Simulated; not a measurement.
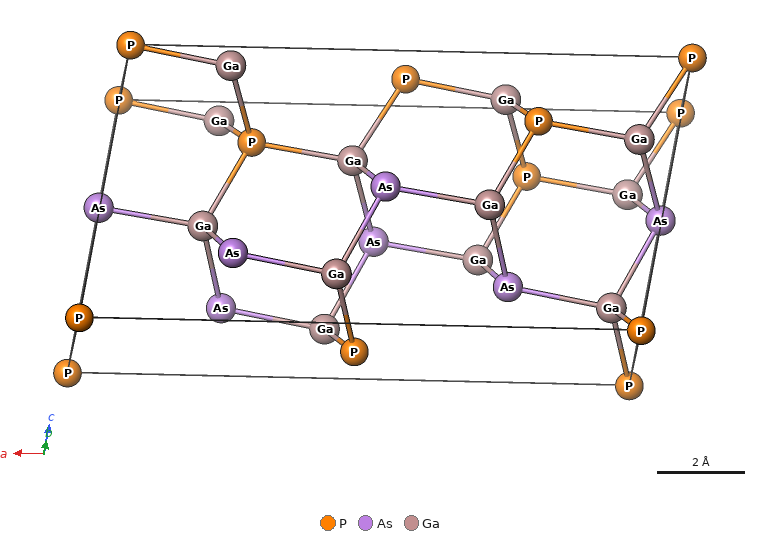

The input geometry (ball-and-stick view of the cell 2 times as large as that of the calculation, set on its symmetry axes, seen at an oblique angle). An atom can appear more than once, as a periodic image.

**Single-point calculation, with input and output: Ga2AsP**

System: Ga2AsP (Cm, 8 atoms in the cell).
Method: DFT, r2SCAN, plane waves, PAW.

The structure was built on a prototype by a generator; it need not be a known phase. The run did not end well. The geometry comes from this level: r2SCAN.

The input
```yaml
crystal:
  lattice:
    - [6.5139498414, -1.9657064089, -0.0014427481]
    - [6.5139498414, 1.9657064089, -0.0014427481]
    - [-1.1858384758, 0.0, 6.7012650669]
  atoms:
    - { symbol: P, position: [0.0005498644, 0.0005498644, 0.0026931596] }
    - { symbol: As, position: [0.4994542426, 0.4994542426, 0.4977277843] }
    - { symbol: P, position: [0.7488715383, 0.7488715383, 0.2466773148] }
    - { symbol: As, position: [0.2510463591, 0.2510463591, 0.7529714462] }
    - { symbol: Ga, position: [0.4414241504, 0.4414241504, 0.8207088213] }
    - { symbol: Ga, position: [0.9335921194, 0.9335921194, 0.3045667054] }
    - { symbol: Ga, position: [0.1850474151, 0.1850474151, 0.0690514814] }
    - { symbol: Ga, position: [0.6900143106, 0.6900143106, 0.555603287] }
kpoints:
  mp_grid: { grid: [6, 6, 4] }
hamiltonian:
  xc: r2scan
scf:
  occupations: { method: fixed }
dielectric: {}
```

Run as:
```bash
dft run input.yaml --threads 4 --pin off --max-ram 6451MiB --backend cpu --events-out ev --progress --plain --runs-dir out
```

The program's output
```
Engine: dft, aarch64-unknown-linux-gnu
Pseudopotentials: kind: paw
Pseudopotential: P, paw, valence charge 5, recommended cutoff 500 eV (meta_gga), P.paw
Pseudopotential: As, paw, valence charge 15, recommended cutoff 500 eV (meta_gga), As.paw
Pseudopotential: Ga, paw, valence charge 13, recommended cutoff 500 eV (meta_gga), Ga.paw
Functional definition: r2SCAN
  parameter k0 = 0.174
  parameter k1 = 0.065
  parameter a1 = 4.9479
  exchange = r2scan_x(k0 = k0, k1 = k1, a1 = a1)
  correlation = r2scan_c
Crystal: 8 atoms, lattice volume = 171.606 Å³
Basis set: ecut = 500 eV, 4319 PW (Γ), exchange–correlation on 200×200×200 points (64 copies of the dense FFT grid, shifted against one another)
Bands: 56, of which v1, the nominal top of the filled ones, is band 46 counted from 1 (45 counted from 0)
Symmetry: 2 space group operations
k-points: 76 of 144 (irreducible under 1 space group operation, time reversal used)
Non-local potential: P, projectors of the file, l = 0: 2, l = 1: 2, l = 2: 2
Non-local potential: As, projectors of the file, l = 0: 2, l = 1: 2, l = 2: 3, l = 3: 1
Non-local potential: Ga, projectors of the file, l = 0: 2, l = 1: 2, l = 2: 3, l = 3: 1
PAW form: soft (Blöchl's): semilocal exchange-correlation on the pseudo side does not see the compensation charge
PAW frozen core: P, regenerated for the run's functional (the file was generated under x = pbe(κ = 0.804, μ = 0.2195149727645171), c = pbe(β = 0.06672455060314922))
PAW frozen core: As, regenerated for the run's functional (the file was generated under x = pbe(κ = 0.804, μ = 0.2195149727645171), c = pbe(β = 0.06672455060314922))
PAW frozen core: Ga, regenerated for the run's functional (the file was generated under x = pbe(κ = 0.804, μ = 0.2195149727645171), c = pbe(β = 0.06672455060314922))
PAW one-centre angular grid: P, 302 points (default); XC on 160 Gauss nodes
PAW one-centre angular grid: As, 590 points (default); XC on 160 Gauss nodes
PAW one-centre angular grid: Ga, 590 points (default); XC on 160 Gauss nodes
Initial density: superposition of atomic densities (neutral atoms: chi_scale 0, normalization atom), corrected by the library's trained network
Initial wavefunctions: pseudopotential atomic-orbital guess
Functional: x = r2scan, c = r2scan; τ floored in thin density (d = 2e-4 eV/Å³)
SCF iter   1: F=—  HF=-26412.396008 eV  |F-HF|=—  |Δ(HF+E_count)|=         —  Δρ=8.45e-3  dr2=6.89e-2  dr2_τ=2.28e-2  ethr=1.77e-3  ⟨swp⟩=5.0  Hψ=13956  notcnv=0  defer=550
preconditioner: auto → Resta (q_TF=auto, 2.459 Å⁻¹)  ε∞=3.5  [insulator: Δε(μ)=1.547 eV  Ē_g=15.065 eV  n_scr=44 (ndim 8)  ℏωp=24.1 eV  f_vac=0.043  ε∞_Penn≈3.5]
SCF iter   2: F=—  HF=-26412.428550 eV  |F-HF|=—  |Δ(HF+E_count)|=   3.25e-2  Δρ=2.00e-3  dr2=4.72e-3  dr2_τ=3.23e-4  ethr=7.49e-5  ⟨swp⟩=3.0  Hψ=8771  notcnv=0  defer=607
SCF iter   3: F=—  HF=-26412.427030 eV  |F-HF|=—  |Δ(HF+E_count)|=   1.52e-3  Δρ=1.85e-3  dr2=2.60e-3  dr2_τ=3.34e-5  ethr=5.13e-6  ⟨swp⟩=2.0  Hψ=6847  notcnv=0  defer=608
SCF iter   4: F=—  HF=-26412.427436 eV  |F-HF|=—  |Δ(HF+E_count)|=   4.05e-4  Δρ=3.11e-4  dr2=1.61e-4  dr2_τ=3.20e-6  ethr=2.83e-6  ⟨swp⟩=2.2  Hψ=5479  notcnv=0  defer=608
SCF iter   5: F=—  HF=-26412.427428 eV  |F-HF|=—  |Δ(HF+E_count)|=   7.19e-6  Δρ=8.83e-5  dr2=1.46e-5  dr2_τ=4.83e-7  ethr=1.75e-7  ⟨swp⟩=2.0  Hψ=7454  notcnv=0  defer=602
SCF iter   6: F=—  HF=-26412.427432 eV  |F-HF|=—  |Δ(HF+E_count)|=   3.89e-6  Δρ=3.86e-5  dr2=3.53e-6  dr2_τ=9.82e-8  ethr=1.59e-8  ⟨swp⟩=2.0  Hψ=7457  notcnv=0  defer=585
SCF iter   7: F=—  HF=-26412.427411 eV  |F-HF|=—  |Δ(HF+E_count)|=   2.13e-5  Δρ=6.87e-6  dr2=1.24e-7  dr2_τ=2.42e-9  ethr=3.83e-9  ⟨swp⟩=2.0  Hψ=5188  notcnv=0  defer=583
SCF iter   8: F=—  HF=-26412.427411 eV  |F-HF|=—  |Δ(HF+E_count)|=   6.64e-8  Δρ=4.46e-6  dr2=2.67e-8  dr2_τ=4.86e-10  ethr=1.35e-10  ⟨swp⟩=2.0  Hψ=6694  notcnv=0  defer=583
SCF iter   9: F=—  HF=-26412.427411 eV  |F-HF|=—  |Δ(HF+E_count)|=   2.39e-8  Δρ=1.19e-6  dr2=2.74e-9  dr2_τ=1.01e-10  ethr=2.90e-11  ⟨swp⟩=2.0  Hψ=6694  notcnv=0  defer=583
SCF iter  10: F=—  HF=-26412.427411 eV  |F-HF|=—  |Δ(HF+E_count)|=  5.42e-10  Δρ=3.18e-7  dr2=2.13e-10  dr2_τ=3.26e-12  ethr=2.97e-12  ⟨swp⟩=2.0  Hψ=6694  notcnv=0  defer=583
SCF iter  11: F=-26412.427411 eV  HF=-26412.427411 eV  |F-HF|=0.00e0  |Δ(HF+E_count)|=  1.60e-10  Δρ=8.34e-8  dr2=1.40e-11  dr2_τ=2.09e-13  ethr=1.00e-12  ⟨swp⟩=11.6  Hψ=17034  notcnv=0
SCF 1 converged in 11 iterations: F = -26412.427411 eV  dr2 = 1.40e-11
  greatest PAW one-centre occupation: 0.999 electrons in one spin orbital (limit 2), on the As atom at site 3 (counted from 0), in its partial waves of l = 2
```

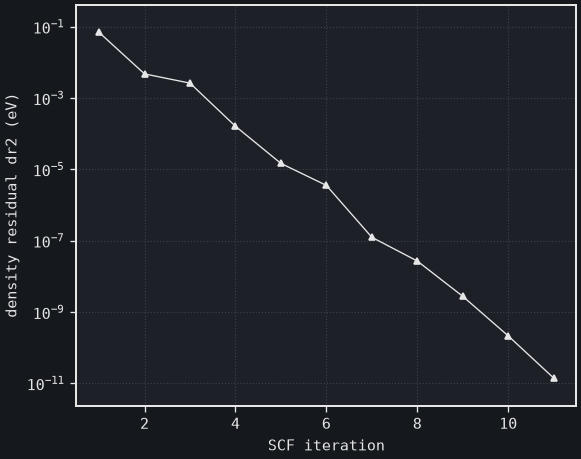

Convergence of the self-consistent field: density residual dr2 against the SCF iteration. The run ended after 11 iterations.

```
NSCF: frozen V_eff on 3 k-points
DFPT response loops at Γ: preconditioner auto → Resta (q_TF=auto, 2.459 Å⁻¹)  ε∞=6.1 (no band partly filled); β = 1.00, the filter's whole step (`scf.mixing.beta` (0.50) is not read by the response loops at its default; to damp them type it under 1.00, their step now; it binds the ground state too); Broyden in place of MSR1
```

Outcome

- outcome: stopped at the time limit
- space group (tolerance 0.01 Å): Cm (8)
- hardware: 4 threads of Arm Neoverse V2, 24 GiB of memory available, shared host
- wall time: 4.6 min (CPU time 18 min)
- peak memory: 5.2 GiB

Diagnosis

The run was cut off by its time limit, so the output is incomplete.
